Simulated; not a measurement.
**H4N2Si: interaction energy of a dimer with the counterpoise correction, by script**

How strongly do two molecules of H4N2Si bind, and how much of that is basis error? The task is the interaction energy of a dimer with the counterpoise correction, for H4N2Si.

Computed with an electronic-structure code, driven from Python. Level of theory: PBE/def2-SVP.

### 1 The system

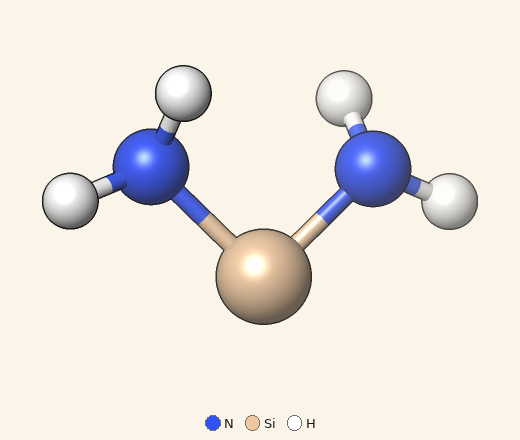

The starting structure, viewed from a chosen angle; nitrogen blue, silicon light orange, hydrogen white.

The script holds or builds the structure itself.

### 2 Script

Input file dimer_h4n2si.py:

```python
# -*- coding: utf-8 -*-
"""Binding of a H4N2Si dimer at a trial geometry."""

import dft as az

FIRST = [
    ("N", (-0.9845, 0.4275, -0.4974)),
    ("Si", (-0.2058, -0.9991, -0.4042)),
    ("N", (0.9895, -0.3439, 0.5502)),
    ("H", (-1.9413, 0.3307, -0.729)),
    ("H", (-1.0206, 0.8943, 0.3976)),
    ("H", (1.2618, 0.5861, 0.1848)),
    ("H", (1.9006, -0.8957, 0.4978)),
]
SECOND = [
    ("N", (3.8362, -1.9703, -3.8238)),
    ("Si", (3.4255, -2.0772, -2.2521)),
    ("N", (3.1387, -3.711, -2.384)),
    ("H", (4.3931, -1.1778, -4.0244)),
    ("H", (4.4309, -2.7353, -4.1089)),
    ("H", (2.6267, -3.9089, -3.2622)),
    ("H", (2.4707, -4.0689, -1.6338)),
]

def energy(atoms, ghosts=()):
    molecule = az.Crystal.molecule()
    for symbol, xyz in atoms:
        molecule = molecule.atom(symbol, xyz)
    calc = (
        molecule.calculation()
        .basis(gaussian="def2-SVP")
        .functional("pbe")
    )
    deck = calc.input()
    if ghosts:
        deck = deck.set(az.key.basis.gaussian.ghost_atoms, [{"symbol": s, "position_ang": list(xyz)} for s, xyz in ghosts])
    return az.Session.from_dict(deck).plan().execute().report["free_energy_ev"]


def main():
    # monomers in their own basis and in the basis of the dimer
    both = energy(FIRST + SECOND)
    alone = energy(FIRST) + energy(SECOND)
    ghosted = energy(FIRST, SECOND) + energy(SECOND, FIRST)
    print(f"dimer {both:.6f} eV")
    print(f"interaction, uncorrected   {(both - alone):8.3f} eV")
    print(f"interaction, counterpoise  {(both - ghosted):8.3f} eV")
    print(f"basis-set superposition    {(alone - ghosted):8.3f} eV")


if __name__ == "__main__":
    main()
```

### 3 What the engine is handed

The engine receives this input (first run):

```yaml
crystal:
  periodic: [false, false, false]
  atoms:
    - { symbol: "N", position_ang: [-0.9845, 0.4275, -0.4974] }
    - { symbol: Si, position_ang: [-0.2058, -0.9991, -0.4042] }
    - { symbol: "N", position_ang: [0.9895, -0.3439, 0.5502] }
    - { symbol: H, position_ang: [-1.9413, 0.3307, -0.729] }
    - { symbol: H, position_ang: [-1.0206, 0.8943, 0.3976] }
    - { symbol: H, position_ang: [1.2618, 0.5861, 0.1848] }
    - { symbol: H, position_ang: [1.9006, -0.8957, 0.4978] }
    - { symbol: "N", position_ang: [3.8362, -1.9703, -3.8238] }
    - { symbol: Si, position_ang: [3.4255, -2.0772, -2.2521] }
    - { symbol: "N", position_ang: [3.1387, -3.711, -2.384] }
    - { symbol: H, position_ang: [4.3931, -1.1778, -4.0244] }
    - { symbol: H, position_ang: [4.4309, -2.7353, -4.1089] }
    - { symbol: H, position_ang: [2.6267, -3.9089, -3.2622] }
    - { symbol: H, position_ang: [2.4707, -4.0689, -1.6338] }
basis:
  gaussian:
    orbitals: def2-SVP
hamiltonian:
  xc: pbe
```

### 4 The run

On the command line:

```
$ python dimer_h4n2si.py
```

Output:

```text
dimer -21820.038590 eV
interaction, uncorrected     -0.138 eV
interaction, counterpoise    -0.095 eV
basis-set superposition       0.042 eV
```

It took 13 s on 1 thread of Arm Neoverse V1, shared host; peak memory 0.22 GiB.

### 5 What changed from run to run

The engine's inputs for some of the other runs:

Run 2, against run 1:

```diff
@@ -11,7 +10,0 @@
-    - { symbol: "N", position_ang: [3.8362, -1.9703, -3.8238] }
-    - { symbol: Si, position_ang: [3.4255, -2.0772, -2.2521] }
-    - { symbol: "N", position_ang: [3.1387, -3.711, -2.384] }
-    - { symbol: H, position_ang: [4.3931, -1.1778, -4.0244] }
-    - { symbol: H, position_ang: [4.4309, -2.7353, -4.1089] }
-    - { symbol: H, position_ang: [2.6267, -3.9089, -3.2622] }
-    - { symbol: H, position_ang: [2.4707, -4.0689, -1.6338] }
```

Run 3, against run 1:

```diff
@@ -4,7 +3,0 @@
-    - { symbol: "N", position_ang: [-0.9845, 0.4275, -0.4974] }
-    - { symbol: Si, position_ang: [-0.2058, -0.9991, -0.4042] }
-    - { symbol: "N", position_ang: [0.9895, -0.3439, 0.5502] }
-    - { symbol: H, position_ang: [-1.9413, 0.3307, -0.729] }
-    - { symbol: H, position_ang: [-1.0206, 0.8943, 0.3976] }
-    - { symbol: H, position_ang: [1.2618, 0.5861, 0.1848] }
-    - { symbol: H, position_ang: [1.9006, -0.8957, 0.4978] }
```

Run 4, against run 1:

```diff
@@ -11,7 +10,0 @@
-    - { symbol: "N", position_ang: [3.8362, -1.9703, -3.8238] }
-    - { symbol: Si, position_ang: [3.4255, -2.0772, -2.2521] }
-    - { symbol: "N", position_ang: [3.1387, -3.711, -2.384] }
-    - { symbol: H, position_ang: [4.3931, -1.1778, -4.0244] }
-    - { symbol: H, position_ang: [4.4309, -2.7353, -4.1089] }
-    - { symbol: H, position_ang: [2.6267, -3.9089, -3.2622] }
-    - { symbol: H, position_ang: [2.4707, -4.0689, -1.6338] }
@@ -20,0 +14,8 @@
+    ghost_atoms:
+      - { symbol: "N", position_ang: [3.8362, -1.9703, -3.8238] }
+      - { symbol: Si, position_ang: [3.4255, -2.0772, -2.2521] }
+      - { symbol: "N", position_ang: [3.1387, -3.711, -2.384] }
+      - { symbol: H, position_ang: [4.3931, -1.1778, -4.0244] }
+      - { symbol: H, position_ang: [4.4309, -2.7353, -4.1089] }
+      - { symbol: H, position_ang: [2.6267, -3.9089, -3.2622] }
+      - { symbol: H, position_ang: [2.4707, -4.0689, -1.6338] }
```

### 6 Run by run

From the records of these 5 runs:

```tsv
run	system	ghost atoms	energy (eV)	SCF cycles	CPU time (s)
1	H8N4Si2	not set	-21820.0386	22	4.3
2	H4N2Si	not set	-10909.9503	18	1.1
3	H4N2Si	not set	-10909.9507	18	1.1
4	H4N2Si	a list of 7	-10909.9752	19	3.2
5	H4N2Si	a list of 7	-10909.9682	18	2.9
```

Totals carry meaning only in balanced differences at one level of theory.

### 7 Outcome

| quantity | value |
| --- | --- |
| interaction energy, uncorrected | -0.138 eV |
| interaction energy, counterpoise | -0.095 eV |
| runs compared | 5 |

**Reading.** The counterpoise correction takes away 31 % of the apparent binding. Uncorrected it is -0.138 eV, with the counterpoise correction -0.095 eV; the difference, 0.043 eV, is the superposition error. Reading the output:
- The dimer is a generated trial pose of unrelaxed monomers, not a minimum, so the figure is no binding energy, and the basis set is small.
- This level lacks the dispersion part of the attraction (electrostatics and induction are there), which can decide the sign where the interaction is weak.
